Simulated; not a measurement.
# SnO2 monolayer (2H): a soft mode frozen in

Wanted: the energy along a soft mode of SnO2 monolayer (2H) and the structure at the end.

Method: DFT PBE, scalar-relativistic, plane waves, PAW.

## 1. The structure

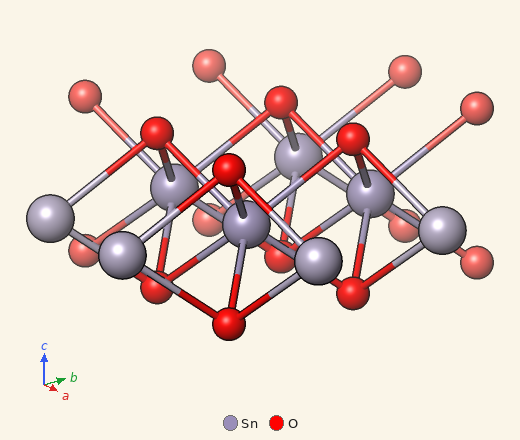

The starting structure, seen slightly off an axis (tin purple, oxygen red). 2×2×1 cells are drawn. Some periodic images of atoms are drawn too.

The cell holds 3 atoms: 1 Sn and 2 O. Its edges and angles: a = 3.102 Å, b = 3.102 Å, c = 28.700 Å, α = 90.0°, β = 90.0°, γ = 120.0°. Vacuum lies along c.

## 2. Response at finite wavevector

The cell comes from relaxations at this level that are not shown. Stability and thermal properties need the whole zone. Linear response on a 6×6×1 q mesh gives force constants as far as a supercell of that size would, and the tensors from the zone-centre run are typed in so that the long-range dipole term is interpolated apart.

Input file input.yaml:

```yaml
crystal:
  lattice:
    - [3.1019443762, 0.0, 0.0]
    - [-1.5509721881, 2.6863626309, 0.0]
    - [0.0, 0.0, 28.7]
  atoms:
    - { symbol: Sn, position: [0.3333333333, 0.6666666667, 0.3484320557] }
    - { symbol: O, position: [0.6666666667, 0.3333333333, 0.3913020119] }
    - { symbol: O, position: [0.6666666667, 0.3333333333, 0.3055620995] }
  periodic: [true, true, false]
kpoints:
  mp_grid: { grid: [12, 12, 1] }
hamiltonian:
  xc: pbe
scf:
  occupations: { method: fixed }
output:
  eigenvalues: true
phonons:
  method: dfpt
  qmesh: [6, 6, 1]
  temperatures: { t_max: 1000, t_step: 50 }
  qpath:
    path:
      - [0.0, 0.0, 0.0]
      - [0.5, 0.0, 0.0]
      - [0.33333333, 0.33333333, 0.0]
      - [0.0, 0.0, 0.0]
    npoints: 10
  isolated: true
  non_analytic_term:
    high_frequency_dielectric_tensor: [[1.8303, 0.0, 0.0], [0.0, 1.8303, 0.0], [0.0, 0.0, 1.1202]]
    born_effective_charges:
      - { species: Sn, tensor: [[4.1734, 0.0, 0.0], [0.0, 4.1734, 0.0], [0.0, 0.0, 0.5505]] }
      - { species: O, tensor: [[-2.0867, 0.0, 0.0], [0.0, -2.0867, 0.0], [0.0, 0.0, -0.2752]] }
      - { species: O, tensor: [[-2.0867, 0.0, 0.0], [0.0, -2.0867, 0.0], [0.0, 0.0, -0.2752]] }
    source: "zone-centre run at this cell"
```

On the command line:

```console
$ dft run input.yaml --threads 4 --pin off --max-ram 14336MiB --backend cpu --events-out ev --progress --plain --runs-dir out
```

Numbers of over 12 decimals in the logs are rounded to 6 here.

The program printed:

```text
Warning: phonons: the dynamical matrix that this run interpolates holds no multipole term above the dipole-dipole one, and a site of this crystal is no centre of inversion, so its interpolated transverse optical and acoustic branches and sound speeds can stay off near Gamma, and the density of states and the thermodynamics with them. What a run solves at a wave vector of phonons.qpoints, Gamma apart, where the deck admits one, is free of this, and under fd what a larger phonons.supercell samples
Warning: crystal.symmetry: narrowed to the stabiliser of the run's FFT grids — unitary ops 12 → 6. A phonons.method: dfpt run fills in the rows of the dynamical matrix that it does not solve by its symmetry operations, which is exact only for operations that map its FFT grids onto themselves: filled in by any other, the frequencies could depend on the order in which like atoms are typed, or, by more than the grids' own error, on where the crystal sits among the grids' points. Excluded: 6 operations. The run can therefore solve more perturbations, solve them on more k-points, or both, and cost more. [rest of the remark cut]
Engine: dft, aarch64-unknown-linux-gnu
Pseudopotentials: kind: paw
Pseudopotential: Sn, paw, valence charge 14, recommended cutoff 420 eV (normal), Sn.paw
Pseudopotential: O, paw, valence charge 6, recommended cutoff 420 eV (normal), O.paw
Functional definition: PBE
  parameter kappa = 0.804
  parameter beta = 0.066725
  exchange = pbe_x(kappa = kappa, mu = beta*pi^2/3)
  correlation = pbe_c(beta = beta)
Crystal: 3 atoms, lattice volume = 239.156 Å³
Basis set: ecut = 420 eV, 4631 PW (Γ), exchange–correlation on 48×48×384 points (8 copies of the dense FFT grid, shifted against one another)
Bands: 17, of which v1, the nominal top of the filled ones, is band 13 counted from 1 (12 counted from 0)
Symmetry: 12 space group operations
k-points: 19 of 144 (irreducible under 6 space group operations, time reversal used)
Non-local potential: Sn, projectors of the file, l = 0: 2, l = 1: 2, l = 2: 2, l = 3: 2
Non-local potential: O, projectors of the file, l = 0: 2, l = 1: 2, l = 2: 1
PAW form: soft (Blöchl's): semilocal exchange-correlation on the pseudo side does not see the compensation charge
PAW one-centre angular grid: Sn, 590 points (default); XC on 64 Gauss nodes
PAW one-centre angular grid: O, 110 points (default); XC on 64 Gauss nodes
Initial density: superposition of atomic densities (neutral atoms: chi_scale 0, normalization atom), corrected by the library's trained network
Initial wavefunctions: pseudopotential atomic-orbital guess
Functional: x = pbe(κ = 0.804, μ = 0.219515), c = pbe(β = 0.066725)
SCF iter   1: F=—  HF=-7157.063320 eV  |F-HF|=—  |Δ(HF+E_count)|=         —  Δρ=2.42e-3  dr2=1.04e-2  ethr=1.77e-3  ⟨swp⟩=7.6  Hψ=2064  notcnv=0  defer=37
preconditioner: auto → none  [insulator: Δε(μ)=0.635 eV  Ē_g=18.644 eV  n_scr=16 (ndim 8)  ℏωp=12.2 eV  f_vac=0.812  ε∞_Penn≈1.4]
SCF iter   2: F=—  HF=-7157.060950 eV  |F-HF|=—  |Δ(HF+E_count)|=   2.37e-3  Δρ=1.37e-3  dr2=2.51e-3  ethr=4.01e-5  ⟨swp⟩=4.1  Hψ=1053  notcnv=0  defer=38
SCF iter   3: F=—  HF=-7157.060497 eV  |F-HF|=—  |Δ(HF+E_count)|=   4.53e-4  Δρ=6.09e-4  dr2=6.46e-4  ethr=9.65e-6  ⟨swp⟩=3.8  Hψ=715  notcnv=0  defer=38
SCF iter   4: F=—  HF=-7157.060432 eV  |F-HF|=—  |Δ(HF+E_count)|=   6.52e-5  Δρ=2.42e-4  dr2=8.94e-5  ethr=2.49e-6  ⟨swp⟩=2.8  Hψ=599  notcnv=0  defer=38
SCF iter   5: F=—  HF=-7157.060426 eV  |F-HF|=—  |Δ(HF+E_count)|=   5.84e-6  Δρ=6.27e-5  dr2=6.24e-6  ethr=3.44e-7  ⟨swp⟩=3.4  Hψ=656  notcnv=0  defer=38
SCF iter   6: F=—  HF=-7157.060438 eV  |F-HF|=—  |Δ(HF+E_count)|=   1.19e-5  Δρ=1.38e-5  dr2=3.40e-7  ethr=2.40e-8  ⟨swp⟩=3.4  Hψ=805  notcnv=0  defer=38
SCF iter   7: F=—  HF=-7157.060494 eV  |F-HF|=—  |Δ(HF+E_count)|=   5.55e-5  Δρ=3.56e-6  dr2=2.13e-8  ethr=1.31e-9  ⟨swp⟩=3.1  Hψ=707  notcnv=0  defer=38
SCF iter   8: F=—  HF=-7157.060494 eV  |F-HF|=—  |Δ(HF+E_count)|=   1.42e-7  Δρ=7.43e-7  dr2=8.15e-10  ethr=8.19e-11  ⟨swp⟩=3.4  Hψ=809  notcnv=0  defer=38
SCF iter   9: F=—  HF=-7157.060494 eV  |F-HF|=—  |Δ(HF+E_count)|=  2.72e-10  Δρ=8.29e-8  dr2=1.99e-11  ethr=3.13e-12  ⟨swp⟩=3.1  Hψ=747  notcnv=0  defer=38
SCF iter  10: F=-7157.060494 eV  HF=-7157.060494 eV  |F-HF|=1.82e-11  |Δ(HF+E_count)|=  3.18e-11  Δρ=1.44e-8  dr2=3.27e-13  ethr=1.00e-12  ⟨swp⟩=22.5  Hψ=3482  notcnv=0
SCF 1 converged in 10 iterations: F = -7157.060494 eV  dr2 = 3.27e-13
  greatest PAW one-centre occupation: 0.994 electrons in one spin orbital (limit 2), on the Sn atom at site 0 (counted from 0), in its partial waves of l = 2
NSCF: frozen V_eff on 19 k-points
NSCF: frozen V_eff on 43 k-points
DFPT response loops at q = (0, 0, 0) (fractional): preconditioner auto → none (the input reference at scf.mixing.eps_inf says where Resta's filter doesn't serve); β = 0.50; Broyden in place of MSR1
NSCF: frozen V_eff on 156 k-points
DFPT response loops at q = (0, 0.166667, 0) (fractional): mixed as the last ones told, above
NSCF: frozen V_eff on 156 k-points
DFPT response loops at q = (0, 0.333333, 0) (fractional): mixed as the last ones told, above
NSCF: frozen V_eff on 86 k-points
DFPT response loops at q = (0, -0.5, 0) (fractional): mixed as the last ones told, above
NSCF: frozen V_eff on 288 k-points
DFPT response loops at q = (0.166667, 0.166667, 0) (fractional): mixed as the last ones told, above
NSCF: frozen V_eff on 288 k-points
DFPT response loops at q = (0.166667, 0.333333, 0) (fractional): mixed as the last ones told, above
NSCF: frozen V_eff on 156 k-points
DFPT response loops at q = (0.333333, 0.333333, 0) (fractional): mixed as the last ones told, above
SCF converged after 10 iterations
Free energy (F): -7157.060494 eV
Harris-Foulkes:  -7157.060494 eV  (|F-HF|=1.82e-11)
Internal energy: -7157.060494 eV  (E = F + TS)
E sigma→0 (E₀):  -7157.060494 eV
Fermi energy:    -8.450400 eV
--- Per-component energies (eV) ---
  E_band       = -525.966978
  E_kinetic    = 535.434211
  E_local      = -45915.352953  (includes V_loc(G=0)·N_el)
  E_nonlocal   = 66.036319
  E_hartree    = 22753.951921
  E_xc         = -527.015345
  E_vxc        = -281.025213  (∫ρ·V_xc dr)
  E_paw        = -4460.100876  (= ΣΔE_a)
  E_vpaw       = -438.967893  (= ΣTr[D̂ρ^β])
  E_aug_tail   = 0.004663  (compensation charges beyond the density's cutoff)
  E_ewald      = 20389.981567
  E_smearing   = -0.000000  (= −TS)
  E_closure    = 0.000000  (closes the sum)
  Σ components = -7157.060494   (vs F -7157.060494, Δ=0.00e0)
--- Band table (eV; the first three rows and the last of 19) ---
  k-point 0: bands = [... 9 lower, -9.8227, -9.2633, -9.2633, -9.1250, -7.7997, -2.7628, -0.3454, -0.1089]
  k-point 1: bands = [... 9 lower, -9.9161, -9.5296, -9.2754, -9.0819, -7.3833, -2.4278, -0.2229, 0.0345]
  k-point 2: bands = [... 9 lower, -10.1649, -10.1559, -9.3080, -8.9735, -6.6191, -1.6033, -0.1670, 0.2775]
  k-point 18: bands = [... 9 lower, -11.6904, -11.4618, -10.3736, -8.4504, -3.8004, -3.6228, 1.2359, 1.9027]
--- Phonons (Γ-DFPT): 6 representative perturbations + reference (Σ response iterations 26) ---
  ASR residual: 3.437e-5 → 0.000e0 eV/Å²; symmetrization residual: 3.582e-6 eV/Å²
  The last average, over the group as it would stand without the narrowing to the FFT grids, took up to 4.526e-7 eV/Å² of the zone centre's force constants
  ASR residual per site (eV/Å²): 3.44e-5 1.16e-5 2.36e-5
  Γ frequencies (cm⁻¹): -74.79 -74.79 0.00 0.00 0.00 323.57 323.57 512.87 618.95
--- Phonons (arbitrary-q DFPT): 7 irreducible q on the 6×6×1 mesh ---
  q = [0.0000, 0.0000, 0.0000] (star 1, of the zone-centre solve; hermiticity 2.94e-7, symmetrization 3.80e-12, taken by the last average 1.86e-8): -74.79 -74.79 -0.00 0.00 0.00 323.57 323.57 512.87 618.95
  q = [0.0000, 0.1667, 0.0000] (star 6, 9 solved perturbations on 78 of 144 k-point pairs; hermiticity 3.34e-7, symmetrization 2.31e-11, taken by the last average 1.05e-7): 3.25 73.20 79.53 142.67 200.51 331.27 475.95 478.31 617.86
  q = [0.0000, 0.3333, 0.0000] (star 6, 9 solved perturbations on 78 of 144 k-point pairs; hermiticity 3.58e-7, symmetrization 1.86e-11, taken by the last average 4.78e-8): 35.42 131.19 157.52 255.46 322.56 343.78 430.33 468.05 615.95
  q = [0.0000, -0.5000, 0.0000] (star 3, 9 solved perturbations on 43 of 144 k-point pairs; hermiticity 2.79e-7, symmetrization 1.72e-11, taken by the last average 2.80e-8): 51.55 148.56 183.11 303.61 348.97 364.80 401.64 454.77 614.74
  q = [0.1667, 0.1667, 0.0000] (star 6, 6 solved perturbations in 666 linear systems a pass and spin channel, the states on 144 of 144 k-point pairs; hermiticity 4.79e-7, symmetrization 7.80e-11, taken by the last average 6.31e-8): 22.13 139.05 174.47 217.85 289.72 352.09 442.58 470.61 616.39
  q = [0.1667, 0.3333, 0.0000] (star 12, 9 solved perturbations on 144 of 144 k-point pairs: no pair is spared here; hermiticity 2.95e-7, symmetrization 0.00e0, taken by the last average 5.61e-8): 47.76 180.51 238.95 276.75 344.83 376.29 405.52 450.32 614.50
  q = [0.3333, 0.3333, 0.0000] (star 2, 6 solved perturbations in 327 linear systems a pass and spin channel, the states on 78 of 144 k-point pairs; hermiticity 4.94e-7, symmetrization 6.23e-8, taken by the last average 1.42e-7): 55.09 228.28 263.47 316.57 322.84 392.38 416.22 422.81 613.59
  sum rule: each row above includes the acoustic sum rule's correction from the zone centre's row sums; it moved no ω² by more than (0.63 cm⁻¹)²
  mesh force constants: q→R imaginary residual 4.39e-19; ASR residual 3.437e-5 → 0.000e0 eV/Å²; symmetrization residual 3.197e-14 eV/Å²
  interpolated dispersion: 31 rows × 9 modes
  density of states and harmonic sums: on the 24×24×1 q-mesh, interpolated from the force constants of a 6×6×1 supercell (with the dipole–dipole term of supplied tensors)
  largest difference from the sums on the solved wave vectors: F 2.93e-2 eV, S 3.24e-5 and C_V 3.53e-6 eV/K
  zero-point energy: 0.170725 eV/cell   skipped modes (ω ≤ 0): 17, of them read as no rigid motion or as one in doubt: 14 (1.701e-1 modes/cell left out, lowest -74.79 cm⁻¹)   left out of the sums: 1.95e-2 of the cell's modes: C_V's classical limit lies that fraction below 3 k_B per atom; for a crystal, a wire or a layer, F and S can be off by more, and a phonons.interpolated_qmesh denser along its periods is the remedy for the sampling
```

The job ended after 8.4 min (4 threads of Arm Neoverse V1, shared host; peak memory 1.7 GiB).

The column dr2 measures how far the density is from self-consistency, as an energy; F and HF (Harris–Foulkes) agree once it is small.

This step gave:

```yaml
gap_on_the_k_mesh: 0.6507 eV
sum_rule_residual_before_enforcement: 3.44e-5 eV/Å²
lowest_frequency_on_the_path: -74.79 cm⁻¹
point_group: -6m2
highest_frequency_on_the_path_or_at_a_solved_wavevector: 619 cm⁻¹
area_per_atom: 2.778 Å²
highest_optical_mode_at_the_zone_centre_no_lo_to_term: 619.0 cm⁻¹
lowest_optical_zone_centre_mode: -74.79 cm⁻¹
lowest_mode_on_the_q_mesh_acoustic_modes_at_gamma_apart: -74.79 cm⁻¹
```

Frequencies (cm⁻¹) solved at each irreducible wavevector; negative means imaginary. Frequencies by wavevector, by row:

```
q in reciprocal lattice units  star  mode 1  mode 2  mode 3  mode 4  mode 5  mode 6  mode 7  mode 8  mode 9
                        0 0 0     1   -74.8   -74.8       0       0       0   323.6   323.6   512.9     619
                   0 0.1667 0     6     3.2    73.2    79.5   142.7   200.5   331.3   475.9   478.3   617.9
                   0 0.3333 0     6    35.4   131.2   157.5   255.5   322.6   343.8   430.3   468.1     616
                     0 -0.5 0     3    51.5   148.6   183.1   303.6     349   364.8   401.6   454.8   614.7
              0.1667 0.1667 0     6    22.1   139.1   174.5   217.8   289.7   352.1   442.6   470.6   616.4
              0.1667 0.3333 0    12    47.8   180.5   238.9   276.8   344.8   376.3   405.5   450.3   614.5
              0.3333 0.3333 0     2    55.1   228.3   263.5   316.6   322.8   392.4   416.2   422.8   613.6
```

Interpolated from a 6×6×1 q mesh, with the LO-TO term (at Γ the limit along the path; where Γ stands inside the path, tables give the limit on arrival). Phonon branches along the path, in cm⁻¹:

```
point  branch 1  branch 2  branch 3  branch 4  branch 5  branch 6  branch 7  branch 8  branch 9
    Γ       -75       -75         0         0         0       324       324       513       619
    M        52       149       183       304       349       365       402       455       615
    K        55       228       264       317       323       392       416       423       614
    Γ       -75       -75         0         0         0       324       324       513       619
```

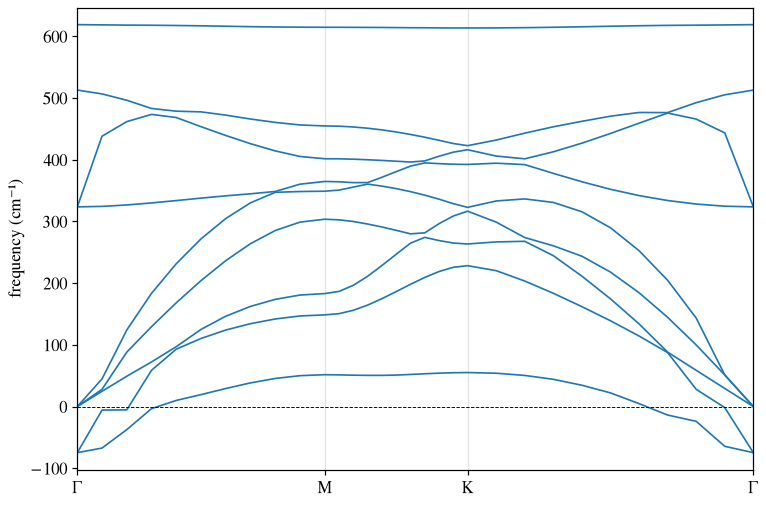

Phonon branches along the path.

Symmetry leaves 7 wavevectors to solve. The lowest mode among them, the acoustic zeros apart, lies at Γ and is imaginary, 74.8i cm⁻¹, so the energy falls along it.

## 3. The mode frozen in, largest atomic shift 0 Å

The mode followed lies at Γ with frequency 74.8i cm⁻¹ and is 2-fold degenerate, the softest among the wavevectors solved. At small amplitude the distorted cell has space group no. 8 by a symmetry search on the positions. The undistorted cell that holds it gives the zero of energy on the same k mesh.

input.yaml, the sections that differ from step 2:

```yaml
scf:
  occupations: { method: gaussian, width: 0.02 }
output:
  forces: true
  stress: true
  eigenvalues: true
# crystal, kpoints, hamiltonian: as in step 2
# phonons: removed
```

The program printed:

```text
[...]
Crystal: 3 atoms, lattice volume = 239.156 Å³
Basis set: ecut = 420 eV, 4631 PW (Γ), exchange–correlation on 48×48×384 points (8 copies of the dense FFT grid, shifted against one another)
Bands: 17, of which v1, the nominal top of the filled ones, is band 13 counted from 1 (12 counted from 0)
Symmetry: 12 space group operations
[...]
--- Band table (eV; the first three rows and the last of 19) ---
  k-point 0: bands = [... 9 lower, -9.8227, -9.2633, -9.2633, -9.1250, -7.7997, -2.7627, -0.3441, -0.1070]
  k-point 1: bands = [... 9 lower, -9.9160, -9.5296, -9.2754, -9.0818, -7.3833, -2.4278, -0.2216, 0.0364]
  k-point 2: bands = [... 9 lower, -10.1649, -10.1558, -9.3079, -8.9734, -6.6191, -1.6033, -0.1668, 0.2786]
  k-point 18: bands = [... 9 lower, -11.6904, -11.4618, -10.3736, -8.4504, -3.8004, -3.6227, 1.2359, 1.9028]
[key lines of the parts left out:]
SCF converged after 8 iterations
Free energy (F): -7157.060494 eV
Fermi energy:    -8.124810 eV
P = ½ c Tr σ = -0.0003 N/m
```

Wall time 2.7 s (4 threads); peak memory 0.47 GiB; 10 s of CPU time.

Numbers from this step:

```yaml
energy_from_the_undistorted_cell: 0 meV/atom
```

## 4. The mode frozen in, largest atomic shift 0.08 Å

The atoms are moved along the unstable eigenvector, the largest shift by 0.08 Å, with the cell fixed.

input.yaml, the sections that differ from step 3:

```yaml
crystal:
  lattice:
    - [3.1019443762, 0.0, 0.0]
    - [-1.5509721881, 2.6863626309, 0.0]
    - [0.0, 0.0, 28.7]
  atoms:
    - { symbol: Sn, position: [0.3333333333, 0.6666666667, 0.3484320557] }
    - { symbol: O, position: [0.6815566892, 0.3631133783, 0.3913020119] }
    - { symbol: O, position: [0.6517766442, 0.3035532883, 0.3055620995] }
  periodic: [true, true, false]
# kpoints, hamiltonian, scf, output: as in step 3
```

The program printed:

```text
[...]
Crystal: 3 atoms, lattice volume = 239.156 Å³
Basis set: ecut = 420 eV, 4631 PW (Γ), exchange–correlation on 48×48×384 points (8 copies of the dense FFT grid, shifted against one another)
Bands: 17, of which v1, the nominal top of the filled ones, is band 13 counted from 1 (12 counted from 0)
Symmetry: 2 space group operations
[...]
k-points: 43 of 144 (time reversal used)
[...]
--- Band table (eV; the first three rows and the last of 43) ---
  k-point 0: bands = [... 9 lower, -9.8271, -9.2738, -9.2627, -9.1097, -7.7637, -2.7675, -0.3400, -0.1084]
  k-point 1: bands = [... 9 lower, -9.9207, -9.5328, -9.2741, -9.0772, -7.3554, -2.4324, -0.2172, 0.0340]
  k-point 2: bands = [... 9 lower, -10.1693, -10.1477, -9.3057, -8.9772, -6.5991, -1.6100, -0.1409, 0.2799]
  k-point 42: bands = [... 9 lower, -11.6825, -11.5032, -10.0005, -8.5325, -4.4058, -3.0255, 0.8321, 1.5619]
[key lines of the parts left out:]
SCF converged after 9 iterations
Free energy (F): -7157.061924 eV
Fermi energy:    -8.115425 eV
P = ½ c Tr σ = 0.3105 N/m
```

Wall time 5.2 s (4 threads); peak memory 0.54 GiB.

Numbers from this step:

```
gap on the k-mesh                : 0.7038 eV
energy from the undistorted cell : -0.477 meV/atom
```

The energy, extrapolated to zero smearing, is -0.48 meV/atom against the undistorted cell.

## 5. Energy along the mode, all amplitudes (two of the runs are shown above)

An imaginary frequency means negative curvature, so the energy should fall and then rise again as anharmonic terms take over.

This step gave:

```
depth at the lowest point sampled  : 0.477 meV/atom
largest atomic shift at that point : 0.08 Å
```

The energy from the parent by largest atomic shift:

```csv
largest atomic shift (Å),energy from the parent (meV/atom)
0.0000,0
0.0400,-0.161
0.0800,-0.477
0.1400,-0.094
0.2200,6.58
```

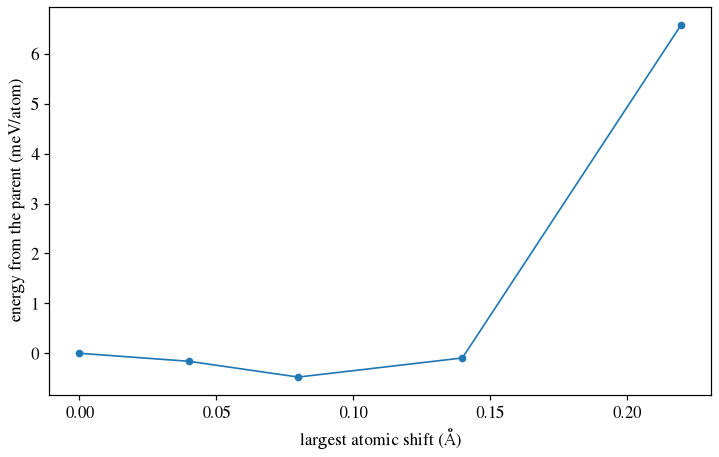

Energy from the parent against largest atomic shift.

Displacement at unit largest shift by atom:

```csv
atom,x (Å),y (Å),z (Å),size
Sn1,0.00,0.00,0.00,0.00
O2,0.00,1.00,0.00,1.00
O3,0.00,-1.00,0.00,1.00
```

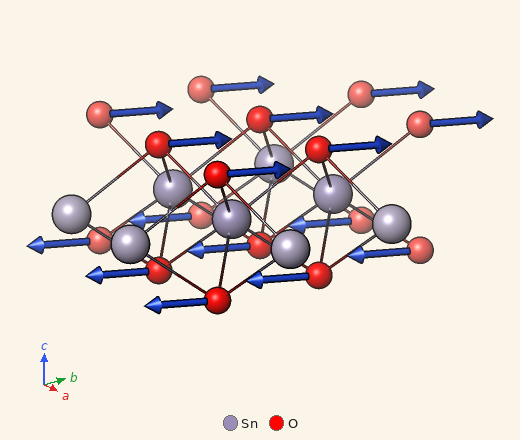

Displacement at unit largest shift as arrows, the longest 1 Å. 2×2×1 cells are drawn. Some periodic images of atoms are drawn too.

The lowest of the steps tried is at 0.08 Å, 0.477 meV/atom below the parent; the bottom of the well need not coincide with a step.

(Part 1 of 3 ends here.)

[Logs are printed without paths, hosts, clocks, repeated set-up lines and the standing remarks that a program may print on its own settings, such as how far it seeks lower states.]

[Hosts, paths, dates, database ids (printed as entryN), source tags and the programs' standing remarks are cut or masked in the printed files.]
